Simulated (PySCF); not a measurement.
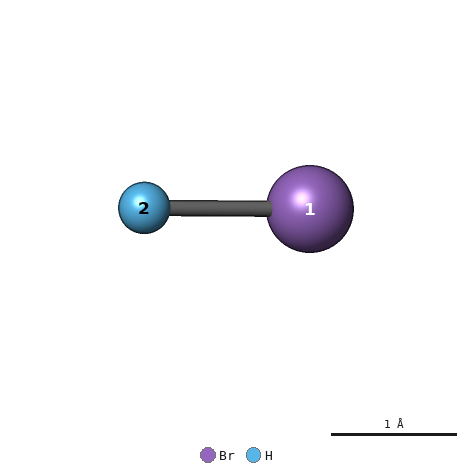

Computed geometry: PBE0-D4/def2-TZVP optimisation. No frequency run is at hand to confirm it as a minimum.

Give the bond lengths.

| bond | length (Å) |
| --- | --- |
| Br1–H2 | 1.421 |

The PBE0-D4/def2-TZVP relaxation behind this (2 atoms in its input) took 2.8 s of wall time on 4 threads of AMD EPYC 7B13. The host was shared, so the time is rough.
